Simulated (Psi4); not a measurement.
**Cl2F2Ti (SMILES [F][Ti]([F])([Cl])[Cl]) at TPSSh/def2-SVP (density fitting, sweep point 6)**

We compute a single-point energy of Cl2F2Ti. 

The results are computed with Psi4 1.11.

## 1. Starting point

Cl2F2Ti has 5 atoms, charge 0, and is taken as a singlet. As SMILES, `[F][Ti]([F])([Cl])[Cl]`. Geometry: relaxed at PBE0-D4/def2-TZVP.

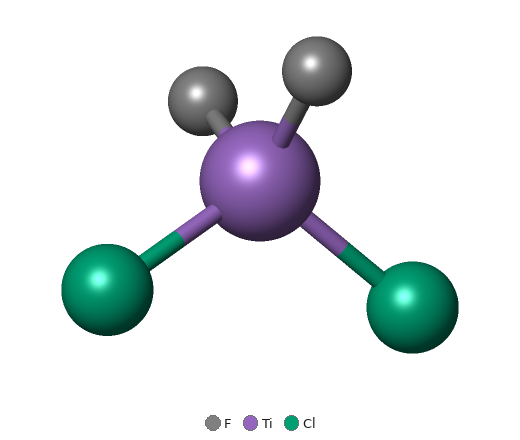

The structure, seen from a chosen angle (fluorine grey, titanium purple, chlorine teal).

## 2. A single-point energy at TPSSh/def2-SVP (density fitting, sweep point 6)

calc.py

```python
import psi4

psi4.set_memory('1600 MB')
psi4.set_num_threads(1)
psi4.core.set_output_file('cl2f2ti.out', False)

mol = psi4.geometry("""
0 1
F     -0.136700    -0.246700     1.769300
Ti     0.055200    -0.056400     0.057100
F      1.386100    -1.030000    -0.477000
Cl    -1.758200    -0.694200    -0.949800
Cl     0.453600     2.027300    -0.399500
units angstrom
symmetry c1
""")

psi4.set_options({
    'basis': 'def2-SVP',
    'scf_type': 'df',
    'diis_max_vecs': 4,
})

e = psi4.energy('tpssh')
print(f'tpssh energy: {e:.10f} Eh')
for k, v in sorted(psi4.core.scalar_variables().items()):
    print(f'{k:45s} {v:18.10f}')
```

Started as:

```sh
$ python calc.py
```

cl2f2ti.out:

```text
=> Loading Basis Set <=

    Name: DEF2-SVP
    Role: ORBITAL
    Keyword: BASIS

         ---------------------------------------------------------
                                   SCF
                              RKS Reference
                        1 Threads,   1525 MiB Core
         ---------------------------------------------------------

  ==> Geometry <==

    Molecular point group: c1
    Full point group: C1

    Geometry (in Angstrom), charge = 0, multiplicity = 1:

       Center              X                  Y                   Z               Mass
    ------------   -----------------  -----------------  -----------------  -----------------
         F           -0.013292692460    -0.372804329269     1.896921862251    18.998403162730
         TI           0.178607307540    -0.182504329269     0.184721862251    47.947941980000
         F            1.509507307540    -1.156104329269    -0.349378137749    18.998403162730
         CL          -1.634792692460    -0.820304329269    -0.822178137749    34.968852682000
         CL           0.577007307540     1.901195670731    -0.271878137749    34.968852682000

  Running in c1 symmetry.

  Rotational constants: A =      0.08117  B =      0.05693  C =      0.04786 [cm^-1]
  Rotational constants: A =   2433.33659  B =   1706.68671  C =   1434.79426 [MHz]
  Nuclear repulsion =  462.845127802767365

  Charge       = 0
  Multiplicity = 1
  Electrons    = 74
  Nalpha       = 37
  Nbeta        = 37

  ==> Algorithm <==

  SCF Algorithm Type is DF.
  DIIS enabled.
  MOM disabled.
  Fractional occupation disabled.
  Guess Type is SAD.
  Energy threshold   = 1.00e-06
  Density threshold  = 1.00e-06
  Integral threshold = 1.00e-12

  ==> Primary Basis <==

  Basis Set: DEF2-SVP
    Blend: DEF2-SVP
    Number of shells: 39
    Number of basis functions: 95
    Number of Cartesian functions: 104
    Spherical Harmonics?: true
    Max angular momentum: 3

[... 103 lines left out ...]
                           Total Energy        Delta E     RMS |[F,P]|
[... 2 lines left out ...]
   @DF-RKS iter   1: -1969.06342270426421   -5.87011e-01   8.32845e-03 DIIS/ADIIS
[... 1 line left out ...]
   @DF-RKS iter   3: -1968.66962256367015   -1.06300e+01   1.43156e-02 DIIS/ADIIS
[... 1 line left out ...]
   @DF-RKS iter   5: -1969.30497486150057   -1.09262e-02   2.36766e-03 DIIS/ADIIS
[... 1 line left out ...]
   @DF-RKS iter   7: -1969.33136282321516   -2.87194e-03   1.21155e-04 DIIS/ADIIS
[... 1 line left out ...]
   @DF-RKS iter   9: -1969.33142141726466   -2.76804e-06   3.63098e-05 DIIS
[... 1 line left out ...]
   @DF-RKS iter  11: -1969.33142595925096    1.18077e-08   2.97504e-06 DIIS
[... 1 line left out ...]
  Energy and wave function converged.
[... 1 line left out ...]
  ==> Post-Iterations <==

   Electrons on quadrature grid:
      Ntotal   =   74.0000223455 ; deviation = 2.235e-05

    Orbital Energies [Eh]
    ---------------------

    Doubly Occupied:

       1A   -178.806205     2A   -101.375424     3A   -101.375378
       4A    -24.638048     5A    -24.638033     6A    -19.919601
       7A    -16.617793     8A    -16.617200     9A    -16.616887
[... 8 lines of this table left out ...]
      34A     -0.363039    35A     -0.345995    36A     -0.342178
      37A     -0.331890

    Virtual:

      38A     -0.151182    39A     -0.148308    40A     -0.123008
      41A     -0.106778    42A     -0.094983    43A     -0.007157
      44A      0.143316    45A      0.155465    46A      0.164092
[... 15 lines of this table left out ...]
      92A      3.219319    93A      3.257398    94A      3.257735
      95A      3.286730

    Final Occupation by Irrep:
              A
    DOCC [    37 ]
    NA   [    37 ]
    NB   [    37 ]

  @DF-RKS Final Energy: -1969.33142599503230

   => Energetics <=

    Nuclear Repulsion Energy =            462.8451278027673652
    One-Electron Energy =               -3634.4914922684988596
    Two-Electron Energy =                1310.2496212906426081
    DFT Exchange-Correlation Energy =    -107.9346828199434611
    Empirical Dispersion Energy =           0.0000000000000000
    VV10 Nonlocal Energy =                  0.0000000000000000
    Total Energy =                      -1969.3314259950323049

Computation Completed

Properties will be evaluated at   0.000000,   0.000000,   0.000000 [a0]

Properties computed using the SCF density matrix

 Multipole Moments:

 ------------------------------------------------------------------------------------
     Multipole            Electronic (a.u.)      Nuclear  (a.u.)        Total (a.u.)
 ------------------------------------------------------------------------------------

 L = 1.  Multiply by 2.5417464519 to convert [e a0] to [Debye]
 Dipole X            :          1.1069486           -1.1093812           -0.0024325
 Dipole Y            :         -1.1311274            1.1336082            0.0024809
 Dipole Z            :          1.1447505           -1.1474081           -0.0026576
 Magnitude           :                                                    0.0043743

 ------------------------------------------------------------------------------------

	total time  =         13 seconds =       0.22 minutes
```

Standard output:

```text
tpssh energy: -1969.3314259950 Eh
CURRENT ENERGY                                  -1969.3314259950
CURRENT REFERENCE ENERGY                        -1969.3314259950
DD SOLVATION ENERGY                                 0.0000000000
DFT FUNCTIONAL TOTAL ENERGY                     -1969.3314259950
DFT TOTAL ENERGY                                -1969.3314259950
DFT VV10 ENERGY                                     0.0000000000
DFT XC ENERGY                                    -107.9346828199
GRID ELECTRONS ALPHA                               37.0000111728
GRID ELECTRONS BETA                                37.0000111728
GRID ELECTRONS TOTAL                               74.0000223455
NUCLEAR REPULSION ENERGY                          462.8451278028
ONE-ELECTRON ENERGY                             -3634.4914922685
PCM POLARIZATION ENERGY                             0.0000000000
PE ENERGY                                           0.0000000000
SCF ITERATION ENERGY                            -1969.3314259950
SCF ITERATIONS                                     12.0000000000
SCF TOTAL ENERGY                                -1969.3314259950
TWO-ELECTRON ENERGY                              1310.2496212906
XC GRID RADIAL POINTS                              75.0000000000
XC GRID SPHERICAL POINTS                          302.0000000000
XC GRID TOTAL POINTS                           109536.0000000000
```

Run time: 15 s. Hardware: 1 thread of Intel Xeon Platinum 8259CL at 2.50GHz (Skylake/Cascade Lake), shared host; peak memory 0.78 GiB.

## 3. Summary of results

At TPSSh/def2-SVP (density fitting, sweep point 6):

```
     quantity           value
 total energy  -1969.33143 Eh
dipole moment          0.01 D
  HOMO energy        -9.03 eV
  LUMO energy        -4.11 eV
HOMO–LUMO gap         4.92 eV
```
